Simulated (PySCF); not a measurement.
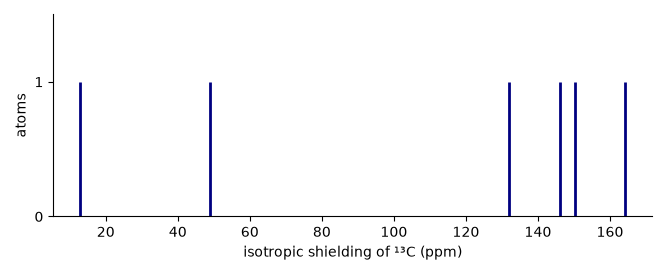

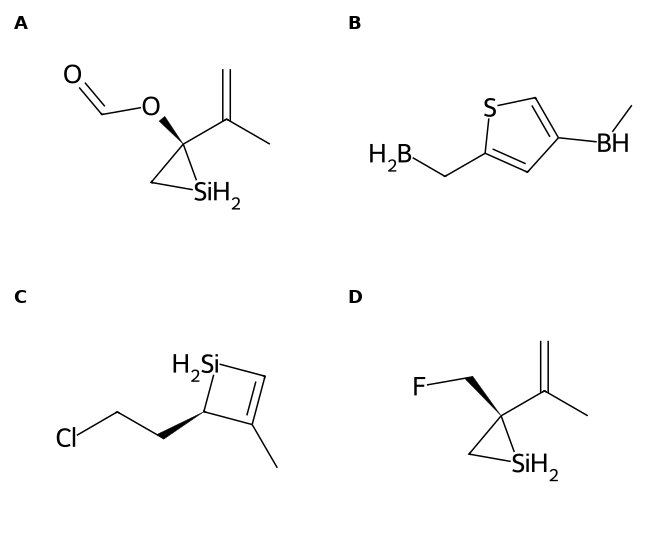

The sticks are computed shieldings of one of the molecules, for one fixed geometry (GFN2-xTB) with near-equal lines merged to their mean. Low shielding means a high chemical shift. Method: GIAO PBE0/pcSseg-1 NMR shielding, non-relativistic, gas phase (PySCF 2.14.0).

Question: Match the spectrum to a structure.

Answer: C, `CC1=C[SiH2][C@@H]1CCCl`. Its 6 C atoms give lines at 13.0, 49.0, 131.9, 146.2, 150.3, 164.2 ppm.

The geometry is semi-empirical. Around B, Si such bond lengths and angles can be off by a tenth of an ångström or more and by several degrees, and values that hang on the shape move with them.

Run times: 4 timed runs behind this (PBE0/pcSseg-1 NMR shielding; inputs of 19 atoms) took 70 to 90 s of wall time each, on one thread of Arm Neoverse N1. The hosts were shared with other jobs.
